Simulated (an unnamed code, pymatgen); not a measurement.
# Powder indexing, worked

A single-phase powder gives the lines below with Mo Kα (mean) X-rays, λ = 0.71073 Å. Its formula is NaHCl2.

Calculated pattern (pymatgen): kinematic powder X-ray diffraction, neutral independent atoms without anomalous dispersion, Lorentz-polarisation factor of an unpolarised beam without monochromator, no thermal factor. In this Laue class inequivalent planes fall at the same angle; a line is named by one strong member, which may differ between radiations. Listed are lines of intensity 1 or more between 0° and 40°, the first 28.

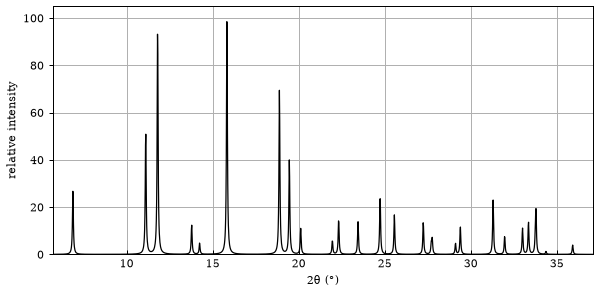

```
2θ (°)      I
 6.877   26.8
11.109   52.3
11.801   96.1
13.780   12.5
14.241    4.7
15.830  100.0
18.882   69.7
19.458   40.0
20.117   10.9
21.959    5.9
22.324   14.8
23.450   13.8
24.734   25.2
25.563   16.6
27.243   13.7
27.708    4.2
27.764    6.1
29.116    4.7
29.397   11.7
31.301   23.1
31.973    7.8
33.011   11.0
33.357   13.8
33.746    2.4
33.760    1.9
33.792   18.7
34.375    1.2
35.925    4.0
```

Q: What are the crystal system, the lattice parameters and the possible space groups?

A cell with hexagonal axes accounts for every line: 1/d² = 4(h² + hk + k²)/(3a²) + l²/c². Least squares over the listed lines gives 4/(3a²) = 0.071020 and 1/c² = 0.003165 Å⁻².

| 2θ (°) | 1/d² obs | hkl | 1/d² calc |
| --- | --- | --- | --- |
| 6.877 | 0.02849 | 003 | 0.02849 |
| 11.109 | 0.07419 | 101 | 0.07419 |
| 11.801 | 0.08368 | 012 | 0.08368 |
| 13.780 | 0.11396 | 006 | 0.11396 |
| 14.241 | 0.12167 | 104 | 0.12167 |
| 15.830 | 0.15016 | 015 | 0.15016 |
| 18.882 | 0.21306 | 110 | 0.21306 |
| 19.458 | 0.22613 | 107 | 0.22613 |
| 20.117 | 0.24155 | 113 | 0.24155 |
| 21.959 | 0.28724 | 021 | 0.28725 |
| 22.324 | 0.29675 | 202 | 0.29674 |
| 23.450 | 0.32701 | 116 | 0.32702 |
| 24.734 | 0.36323 | 205 | 0.36322 |
| 25.563 | 0.38757 | 1 0 10 | 0.38757 |
| 27.243 | 0.43920 | 027 | 0.43919 |
| 27.708 | 0.45402 | 0 1 11 | 0.45404 |
| 27.764 | 0.45582 | 0 0 12 | 0.45583 |
| 29.116 | 0.50031 | 211 | 0.50031 |

(The table shows the first 18 lines; the rest index alike.) Cell: a = 4.3329 Å, c = 17.7738 Å; volume 289.0 Å³.

All indices obey -h+k+l=3n, so the lattice is rhombohedrally centred (R). The space group sets no further condition on zones or rows. Absences alone leave R3, R-3, R32, R3m and R-3m; intensities must choose among them.

In the model, 3 formula units of NaHCl2 fill the cell, 24.1 Å³ a site, density 1.64 g/cm³.

Structure used (NaHCl₂, R-3m (no. 166)):

```csv
site,atom,x,y,z
6c,Cl,2/3,1/3,0.9211
3a,Na,0,0,0
3b,H,2/3,1/3,5/6
```

A made-up structure: cell and coordinates come from a PBE relaxation of a made-up starting structure.

What the underlying runs cost (NaHCl2), all on 4 threads of Intel Xeon Platinum 8488C (Sapphire Rapids), shared host:

| program | run | level | atoms | k-mesh | cutoff | wall time |
| --- | --- | --- | --- | --- | --- | --- |
| pymatgen | X-ray powder pattern | – | – | – | – | 1.7 s |
| unnamed code | cell relaxation | PBE | 4 | 8×8×8 | 420 eV | 4.8 s |

[Logs are printed without paths, hosts, clocks, repeated set-up lines and the standing remarks that a program may print on its own settings, such as how far it seeks lower states.]

[A formula made up here can match a known compound.]
